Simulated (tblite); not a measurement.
Geometry relaxation, with input and output: C₃H₁₁ClGe₂O (part 2 of 4)

Continued. System: C₃H₁₁ClGe₂O, SMILES Cl[CH2][GeH2][O]C[CH2][GeH3]. Method: GFN2-xTB geometry optimisation, gas phase (tblite 0.8.0). It belongs to a series of runs on one base structure; here: CH2 inserted into a C-Ge bond.

Geometry of the input (Å):
```
Cl -4.5054  1.3662  0.0466
C  -2.7402  1.5074  0.2673
Ge -1.9446  -0.0072  -0.6522
O  -0.2227  0.2198  -1.0513
C  0.4033  -0.9747  -0.6923
C  1.8718  -1.0141  -0.9457
Ge 2.9033  0.3187  0.0072
H  -2.3968  2.4900  -0.1347
H  -2.5317  1.5215  1.3596
H  -2.0710  -1.2567  0.2529
H  -2.6856  -0.2121  -2.0194
H  -0.0616  -1.7842  -1.3388
H  0.1280  -1.2958  0.3548
H  2.2492  -2.0537  -0.7049
H  2.0244  -0.7916  -2.0357
H  3.6464  -0.3773  1.1924
H  3.9453  0.9067  -1.0025
H  1.9788  1.4433  0.5555
```

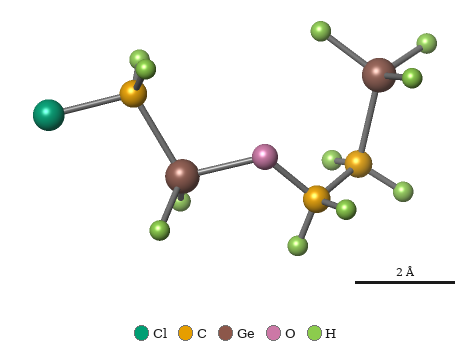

*The geometry at step 57 of the log (ball-and-stick view, seen at a tilt).*

**Trajectory as extended XYZ, continued**
```
18
Properties=species:S:1:pos:R:3:forces:R:3 step=32 energy=-666.42598
Cl   -4.3623    1.5304    0.0577   -0.0710   0.0470  -0.0130
C    -2.5954    1.6356    0.2354   -0.0800   0.0150  -0.0270
Ge   -2.0178   -0.0768   -0.5504    0.2640   0.1130   0.0360
O    -0.2663   -0.2003   -0.3211   -0.0700   0.1810   0.1030
C     0.5089   -1.3628   -0.5587   -0.1350   0.0070  -0.0180
C     1.8572   -0.9618   -1.1194   -0.0650   0.0520   0.0260
Ge    2.7215    0.4204   -0.0087    0.0420   0.0120  -0.0050
H    -2.2769    2.5112   -0.3232    0.0740   0.0250   0.0230
H    -2.3945    1.7863    1.2921    0.0990  -0.0460  -0.0020
H    -2.7257   -1.2190    0.1068   -0.0440  -0.1770   0.0880
H    -2.3104   -0.0719   -2.0203   -0.0410  -0.0620  -0.1620
H    -0.0227   -2.0401   -1.2464    0.1330  -0.0210   0.1470
H     0.6670   -1.8628    0.4034   -0.1030  -0.1400  -0.0420
H     2.4829   -1.8499   -1.1716    0.1030  -0.0380  -0.0920
H     1.7346   -0.5661   -2.1251   -0.0180  -0.0100  -0.1100
H     3.3412   -0.1931    1.2148   -0.1000   0.0530  -0.0160
H     3.8576    1.0127   -0.7977   -0.0790   0.0070   0.0580
H     1.7924    1.5143    0.3912    0.0930  -0.0170   0.0070
18
Properties=species:S:1:pos:R:3:forces:R:3 step=35 energy=-666.44289
Cl   -4.3494    1.5470    0.0516    0.0200   0.0670   0.0120
C    -2.5807    1.6450    0.2288   -0.0290  -0.0260  -0.0110
Ge   -1.9981   -0.0788   -0.5340   -0.1540  -0.0850  -0.1210
O    -0.2704   -0.2312   -0.2524    0.1720  -0.0060   0.0730
C     0.5107   -1.3831   -0.5439    0.0540   0.0680   0.0440
C     1.8437   -0.9549   -1.1345   -0.0390   0.0040   0.0140
Ge    2.7018    0.4262   -0.0127   -0.0310  -0.0150  -0.0200
H    -2.2501    2.5120   -0.3385    0.0310  -0.0020   0.0420
H    -2.3654    1.7970    1.2834    0.0280  -0.0190  -0.0230
H    -2.7653   -1.2304    0.0903    0.1110   0.0450   0.0030
H    -2.2784   -0.0781   -2.0248    0.0450  -0.0550   0.0350
H    -0.0255   -2.0531   -1.2260    0.0140  -0.0480   0.0110
H     0.7004   -1.9160    0.3977   -0.1000  -0.0030  -0.0680
H     2.4930   -1.8313   -1.2193   -0.0600   0.1030  -0.0420
H     1.6993   -0.5415   -2.1350   -0.0450  -0.0610   0.0320
H     3.2992   -0.1661    1.2230   -0.0490  -0.0350   0.0470
H     3.8420    1.0183   -0.7803    0.0090   0.0400  -0.0160
H     1.7844    1.5251    0.3855    0.0220   0.0290  -0.0110
18
Properties=species:S:1:pos:R:3:forces:R:3 step=39 energy=-666.45978
Cl   -4.2934    1.5742    0.0267   -0.0210   0.1020   0.0390
C    -2.5265    1.6359    0.2133    0.0230  -0.0230  -0.0050
Ge   -1.9754   -0.1085   -0.5164    0.0560   0.0390   0.0130
O    -0.2552   -0.2723   -0.1307   -0.1410  -0.0190  -0.0610
C     0.5091   -1.4012   -0.5185   -0.0340  -0.0650  -0.0090
C     1.8019   -0.9290   -1.1483    0.0020   0.0250  -0.0210
Ge    2.6565    0.4380   -0.0127    0.0060   0.0350   0.0460
H    -2.1657    2.4826   -0.3681   -0.0070  -0.0180   0.0330
H    -2.2974    1.8035    1.2632   -0.0400  -0.0310  -0.0170
H    -2.7759   -1.2541    0.0609    0.0740   0.0110   0.0660
H    -2.1890   -0.1109   -2.0101    0.0710  -0.0520  -0.0780
H    -0.0568   -2.0503   -1.2001    0.0110   0.0210  -0.0460
H     0.7286   -1.9837    0.3803    0.0380  -0.0380   0.0920
H     2.4644   -1.7800   -1.3114    0.0100   0.0250   0.0120
H     1.6005   -0.4759   -2.1201   -0.0540  -0.0230  -0.0200
H     3.2032   -0.1292    1.2586    0.0000  -0.0750  -0.0190
H     3.8086    1.0144   -0.7783    0.0180   0.0230   0.0350
H     1.7536    1.5528    0.3706   -0.0140   0.0650  -0.0570
18
Properties=species:S:1:pos:R:3:forces:R:3 step=43 energy=-666.47429
Cl   -4.2716    1.6401    0.0305    0.0060   0.0330   0.0060
C    -2.5002    1.6237    0.1992   -0.0770   0.0910   0.0170
Ge   -1.9603   -0.1233   -0.5178    0.0050  -0.0210  -0.0530
O    -0.2663   -0.3079   -0.0704    0.1090  -0.1790  -0.0700
C     0.5073   -1.4262   -0.4969    0.0210   0.0570   0.0280
C     1.7755   -0.9066   -1.1545   -0.0800  -0.0560   0.0290
Ge    2.6330    0.4553   -0.0076   -0.0390   0.0060  -0.0550
H    -2.1177    2.4639   -0.3733    0.0380   0.0340  -0.0500
H    -2.2674    1.7899    1.2463    0.0130  -0.0650   0.0770
H    -2.7556   -1.2599    0.0731   -0.0200  -0.0180   0.0150
H    -2.1064   -0.1500   -2.0258    0.0360  -0.0490   0.0340
H    -0.0603   -2.0528   -1.1982   -0.0040  -0.0180   0.0400
H     0.7387   -2.0377    0.3901    0.0390   0.1620  -0.1640
H     2.4584   -1.7313   -1.3676   -0.0290   0.0130   0.0760
H     1.5173   -0.4511   -2.1138   -0.0030   0.0290   0.0640
H     3.1333   -0.1419    1.2734    0.0020   0.0090  -0.0830
H     3.7980    1.0319   -0.7659   -0.0150  -0.0500   0.1050
H     1.7356    1.5901    0.3380   -0.0030   0.0240  -0.0170
18
Properties=species:S:1:pos:R:3:forces:R:3 step=46 energy=-666.48306
Cl   -4.2605    1.6648    0.0303   -0.0240   0.0410   0.0010
C    -2.4929    1.6313    0.1976    0.0610  -0.0190  -0.0120
Ge   -1.9540   -0.1251   -0.5230   -0.0350  -0.0240   0.0570
O    -0.2702   -0.3334   -0.0466    0.0250   0.0340  -0.0060
C     0.5030   -1.4344   -0.4942    0.0410   0.0140  -0.0770
C     1.7552   -0.9008   -1.1603    0.0620   0.0130  -0.0670
Ge    2.6102    0.4601   -0.0082   -0.0610  -0.0160  -0.0230
H    -2.0940    2.4648   -0.3782   -0.0100  -0.0010   0.0390
H    -2.2540    1.7787    1.2494   -0.0050  -0.0310  -0.0390
H    -2.7453   -1.2664    0.0700   -0.0480   0.0160  -0.0040
H    -2.0758   -0.1797   -2.0312    0.0270  -0.0120   0.0120
H    -0.0715   -2.0585   -1.1918    0.0120  -0.0640   0.0460
H     0.7655   -2.0425    0.3794    0.0000   0.0270  -0.0300
H     2.4478   -1.7167   -1.3792   -0.0410   0.0310   0.0610
H     1.4898   -0.4394   -2.1158   -0.0010   0.0080   0.0790
H     3.1152   -0.1329    1.2692   -0.0320  -0.0230  -0.0260
H     3.7890    1.0240   -0.7380    0.0640  -0.0050  -0.0040
H     1.7338    1.6127    0.3293   -0.0360   0.0120  -0.0080
18
Properties=species:S:1:pos:R:3:forces:R:3 step=50 energy=-666.48997
Cl   -4.2267    1.7191    0.0259    0.0310   0.0040  -0.0140
C    -2.4568    1.6268    0.1858   -0.0470  -0.0210  -0.0040
Ge   -1.9407   -0.1481   -0.5079    0.0140  -0.0060  -0.0160
O    -0.2713   -0.3846    0.0211   -0.0130  -0.0050  -0.0760
C     0.5090   -1.4568   -0.4867   -0.0070   0.0090   0.0520
C     1.7287   -0.8784   -1.1730   -0.0570   0.0280   0.0370
Ge    2.5681    0.4773   -0.0116    0.0450   0.0290   0.0010
H    -2.0388    2.4474   -0.3937    0.0190  -0.0010   0.0290
H    -2.2189    1.7716    1.2368    0.0340  -0.0110   0.0020
H    -2.7726   -1.2722    0.0672   -0.0270   0.0410  -0.0310
H    -1.9857   -0.2096   -2.0258   -0.0100  -0.0210   0.0890
H    -0.0780   -2.0816   -1.1739    0.0310  -0.0160   0.0110
H     0.8091   -2.0784    0.3631    0.0290  -0.0030   0.0160
H     2.4341   -1.6697   -1.4254   -0.0080   0.0030  -0.0180
H     1.4128   -0.3913   -2.0945    0.0320  -0.0010  -0.1060
H     3.0424   -0.1308    1.2690   -0.0450   0.0050   0.0090
H     3.7804    1.0212   -0.7125   -0.0110  -0.0170   0.0180
H     1.6961    1.6444    0.2948   -0.0100  -0.0160   0.0010
18
Properties=species:S:1:pos:R:3:forces:R:3 step=53 energy=-666.49381
Cl   -4.2099    1.7461    0.0221   -0.0100  -0.0140  -0.0130
C    -2.4453    1.6237    0.1802    0.0310   0.0140   0.0260
Ge   -1.9354   -0.1574   -0.4990   -0.0190   0.0060  -0.0190
O    -0.2753   -0.4074    0.0413    0.0240  -0.0500   0.0030
C     0.5128   -1.4671   -0.4805    0.0180   0.0030   0.0130
C     1.7130   -0.8644   -1.1818   -0.0060   0.0020   0.0070
Ge    2.5514    0.4872   -0.0152    0.0000   0.0030  -0.0070
H    -2.0149    2.4420   -0.3930    0.0300  -0.0110  -0.0090
H    -2.1988    1.7649    1.2294    0.0080  -0.0090   0.0450
H    -2.7971   -1.2656    0.0577   -0.0210   0.0160   0.0000
H    -1.9487   -0.2269   -2.0089   -0.0320  -0.0180  -0.0250
H    -0.0724   -2.1018   -1.1596    0.0080   0.0110  -0.0160
H     0.8379   -2.0947    0.3581    0.0080   0.0860   0.0070
H     2.4262   -1.6457   -1.4446   -0.0070   0.0060  -0.0290
H     1.3885   -0.3731   -2.1007    0.0010  -0.0490  -0.0310
H     3.0014   -0.1265    1.2673   -0.0320  -0.0120   0.0580
H     3.7786    1.0174   -0.6940    0.0090   0.0090  -0.0110
H     1.6791    1.6554    0.2801   -0.0090   0.0080   0.0010
18
Properties=species:S:1:pos:R:3:forces:R:3 step=57 energy=-666.49750
Cl   -4.1782    1.7735    0.0100    0.0680  -0.0090   0.0080
C    -2.4134    1.6220    0.1808   -0.0020  -0.0050   0.0010
Ge   -1.9285   -0.1698   -0.4911    0.0210  -0.0140   0.0040
O    -0.2817   -0.4523    0.0860   -0.0470   0.0200  -0.0160
C     0.5185   -1.4808   -0.4728    0.0170   0.0260  -0.0430
C     1.6873   -0.8431   -1.1959    0.0470  -0.0350  -0.0580
Ge    2.5222    0.4999   -0.0151   -0.0030  -0.0260   0.0210
H    -1.9638    2.4257   -0.3996    0.0080  -0.0060   0.0320
H    -2.1663    1.7600    1.2318   -0.0190   0.0040  -0.0150
H    -2.8305   -1.2571    0.0431   -0.0050   0.0120   0.0150
H    -1.9007   -0.2568   -1.9993   -0.0400   0.0110  -0.0370
H    -0.0691   -2.1217   -1.1449    0.0310  -0.0050   0.0240
H     0.8854   -2.0981    0.3537    0.0020  -0.0010   0.0110
H     2.4079   -1.6084   -1.4867    0.0120  -0.0040   0.0230
H     1.3444   -0.3556   -2.1118   -0.0450  -0.0090   0.0540
H     2.9360   -0.1173    1.2838   -0.0550   0.0180  -0.0260
H     3.7708    1.0100   -0.6717   -0.0040   0.0220   0.0030
H     1.6508    1.6765    0.2585    0.0140   0.0000  -0.0030
18
Properties=species:S:1:pos:R:3:forces:R:3 step=60 energy=-666.49973
Cl   -4.1726    1.7805    0.0118    0.0020  -0.0160  -0.0020
C    -2.4121    1.6212    0.1831    0.0310  -0.0240  -0.0060
Ge   -1.9300   -0.1710   -0.4918   -0.0330  -0.0100  -0.0440
O    -0.2862   -0.4573    0.0800    0.0310   0.0250  -0.0370
C     0.5253   -1.4805   -0.4753    0.0040  -0.0170   0.0480
C     1.6934   -0.8440   -1.2010   -0.0230   0.0120   0.0440
Ge    2.5243    0.5002   -0.0177   -0.0160   0.0090  -0.0320
H    -1.9609    2.4260   -0.3926    0.0360   0.0140   0.0170
H    -2.1676    1.7537    1.2344    0.0020   0.0100   0.0160
H    -2.8459   -1.2466    0.0460    0.0170   0.0080   0.0080
H    -1.9080   -0.2587   -2.0024   -0.0420   0.0110  -0.0080
H    -0.0547   -2.1309   -1.1429    0.0040  -0.0130   0.0040
H     0.8908   -2.0879    0.3597    0.0200  -0.0150  -0.0090
H     2.4162   -1.6058   -1.4885    0.0270  -0.0470   0.0040
H     1.3397   -0.3647   -2.1138   -0.0210   0.0450  -0.0250
H     2.9128   -0.1210    1.2841   -0.0130   0.0070  -0.0040
H     3.7759    1.0182   -0.6681   -0.0290  -0.0080   0.0350
H     1.6505    1.6751    0.2539    0.0040   0.0110  -0.0100
18
Properties=species:S:1:pos:R:3:forces:R:3 step=64 energy=-666.50327
Cl   -4.1425    1.7983    0.0054    0.0120  -0.0040  -0.0170
C    -2.3840    1.6148    0.1857    0.0100   0.0250   0.0020
Ge   -1.9314   -0.1799   -0.5021    0.0320   0.0280   0.0260
O    -0.2907   -0.4739    0.0802    0.0140   0.0150  -0.0060
C     0.5347   -1.4859   -0.4707   -0.0150  -0.0370  -0.0180
C     1.6812   -0.8350   -1.2154    0.0080  -0.0110  -0.0010
Ge    2.4998    0.5079   -0.0240   -0.0180   0.0290   0.0240
H    -1.9152    2.4212   -0.3747    0.0090  -0.0060   0.0020
H    -2.1500    1.7401    1.2413    0.0160  -0.0390  -0.0120
H    -2.8632   -1.2321    0.0449    0.0000  -0.0360   0.0210
H    -1.9101   -0.2832   -2.0101   -0.0380   0.0340  -0.0220
H    -0.0380   -2.1545   -1.1249   -0.0190  -0.0350  -0.0080
H     0.9288   -2.0788    0.3610   -0.0190  -0.0090   0.0390
H     2.4112   -1.5935   -1.5038   -0.0250   0.0460  -0.0260
H     1.3044   -0.3583   -2.1233    0.0470  -0.0120   0.0340
H     2.8467   -0.1139    1.2895   -0.0030  -0.0010  -0.0160
H     3.7694    1.0178   -0.6371    0.0150  -0.0010   0.0050
H     1.6402    1.6953    0.2370   -0.0240   0.0140  -0.0270
18
Properties=species:S:1:pos:R:3:forces:R:3 step=67 energy=-666.50582
Cl   -4.1156    1.8063   -0.0054    0.0500   0.0190  -0.0150
C    -2.3575    1.6095    0.1863   -0.0520   0.0090  -0.0030
Ge   -1.9252   -0.1851   -0.5052   -0.0140  -0.0340   0.0040
O    -0.2876   -0.4795    0.0813   -0.0310  -0.0410   0.0010
C     0.5366   -1.4936   -0.4671    0.0160   0.0170  -0.0200
C     1.6695   -0.8278   -1.2189    0.0190  -0.0160   0.0020
Ge    2.4787    0.5186   -0.0241    0.0090  -0.0320   0.0200
H    -1.8737    2.4114   -0.3661   -0.0070   0.0250  -0.0080
H    -2.1309    1.7247    1.2439    0.0190  -0.0270   0.0070
H    -2.8651   -1.2327    0.0502    0.0410   0.0040  -0.0090
H    -1.9137   -0.2918   -2.0179   -0.0270   0.0360   0.0450
H    -0.0339   -2.1711   -1.1152   -0.0120  -0.0070   0.0180
H     0.9426   -2.0762    0.3670   -0.0340  -0.0070   0.0130
H     2.3999   -1.5767   -1.5228    0.0420   0.0110  -0.0300
H     1.2813   -0.3459   -2.1175    0.0100  -0.0090  -0.0050
H     2.7990   -0.1104    1.2931    0.0000   0.0230  -0.0120
H     3.7626    1.0145   -0.6204    0.0050   0.0010   0.0120
H     1.6242    1.7121    0.2176   -0.0350   0.0280  -0.0200
18
Properties=species:S:1:pos:R:3:forces:R:3 step=71 energy=-666.50850
Cl   -4.0924    1.8234   -0.0143   -0.0350   0.0280  -0.0050
C    -2.3427    1.6084    0.1872    0.0530  -0.0220   0.0030
Ge   -1.9274   -0.1899   -0.5089    0.0060   0.0210   0.0120
O    -0.2909   -0.4927    0.0734   -0.0030  -0.0190  -0.0040
C     0.5444   -1.5032   -0.4663   -0.0080  -0.0070   0.0070
C     1.6700   -0.8286   -1.2239   -0.0020  -0.0040  -0.0120
Ge    2.4642    0.5256   -0.0265   -0.0220   0.0250  -0.0190
H    -1.8479    2.4137   -0.3528   -0.0050  -0.0180   0.0170
H    -2.1157    1.7009    1.2478   -0.0070   0.0160  -0.0090
H    -2.8673   -1.2281    0.0557    0.0140  -0.0210   0.0010
H    -1.9365   -0.2878   -2.0188   -0.0120   0.0170   0.0030
H    -0.0228   -2.1946   -1.1032    0.0160   0.0130  -0.0030
H     0.9493   -2.0727    0.3790    0.0020   0.0100  -0.0400
H     2.4102   -1.5627   -1.5418    0.0080  -0.0070   0.0230
H     1.2714   -0.3474   -2.1184   -0.0080  -0.0080  -0.0050
H     2.7536   -0.1047    1.2930    0.0170   0.0160   0.0480
H     3.7623    1.0187   -0.5969   -0.0090  -0.0120   0.0100
H     1.6095    1.7280    0.1946   -0.0050  -0.0280  -0.0280
18
Properties=species:S:1:pos:R:3:forces:R:3 step=74 energy=-666.50956
Cl   -4.0848    1.8257   -0.0201    0.0160   0.0210   0.0050
C    -2.3326    1.6060    0.1899   -0.0400   0.0140   0.0060
Ge   -1.9293   -0.1906   -0.5095    0.0130  -0.0040   0.0090
O    -0.2945   -0.5002    0.0709    0.0210   0.0110   0.0000
C     0.5461   -1.5058   -0.4675    0.0020  -0.0070  -0.0170
C     1.6698   -0.8293   -1.2267   -0.0050   0.0050   0.0010
Ge    2.4549    0.5282   -0.0260    0.0110  -0.0170   0.0130
H    -1.8380    2.4121   -0.3476    0.0140  -0.0120   0.0030
H    -2.1121    1.7008    1.2512   -0.0030   0.0060   0.0030
H    -2.8664   -1.2294    0.0568    0.0030  -0.0180   0.0010
H    -1.9501   -0.2786   -2.0193   -0.0030   0.0110  -0.0020
H    -0.0182   -2.2022   -1.0991    0.0000  -0.0080  -0.0400
H     0.9556   -2.0698    0.3771    0.0160  -0.0160   0.0070
H     2.4137   -1.5606   -1.5443   -0.0120   0.0030   0.0340
H     1.2708   -0.3481   -2.1211   -0.0090  -0.0120  -0.0050
H     2.7486   -0.0973    1.2985   -0.0200   0.0340   0.0080
H     3.7586    1.0141   -0.5861    0.0050   0.0110  -0.0110
H     1.5992    1.7313    0.1817   -0.0080  -0.0210  -0.0150
18
Properties=species:S:1:pos:R:3:forces:R:3 step=78 energy=-666.51172
Cl   -4.0572    1.8573   -0.0314    0.0000   0.0090   0.0100
C    -2.3137    1.6018    0.1937    0.0040   0.0090   0.0160
Ge   -1.9238   -0.1982   -0.5038   -0.0260  -0.0160  -0.0110
O    -0.2928   -0.5216    0.0788   -0.0080  -0.0040  -0.0170
C     0.5510   -1.5192   -0.4704    0.0050   0.0080   0.0090
C     1.6604   -0.8243   -1.2326    0.0130  -0.0140   0.0230
Ge    2.4340    0.5334   -0.0245    0.0110  -0.0030  -0.0090
H    -1.7976    2.3978   -0.3379    0.0190   0.0030  -0.0210
H    -2.0951    1.6937    1.2549   -0.0230   0.0050   0.0370
H    -2.8610   -1.2412    0.0583    0.0060   0.0060  -0.0100
H    -1.9583   -0.2663   -2.0160    0.0180  -0.0100   0.0170
H    -0.0089   -2.2200   -1.1027    0.0020   0.0190   0.0010
H     0.9740   -2.0777    0.3719   -0.0030  -0.0330  -0.0180
H     2.4143   -1.5430   -1.5514   -0.0060  -0.0200  -0.0190
H     1.2449   -0.3452   -2.1214    0.0400  -0.0170   0.0080
H     2.7012   -0.0678    1.3173   -0.0300   0.0230  -0.0200
H     3.7495    1.0120   -0.5656   -0.0070   0.0080  -0.0050
H     1.5704    1.7347    0.1415   -0.0140   0.0270   0.0070
```

The GFN2-xTB geometry optimisation behind this (18 atoms in its input) took 2.5 s on one thread of Arm Neoverse N1, with a peak memory of 0.18 GiB. The host was shared, so the time is rough.
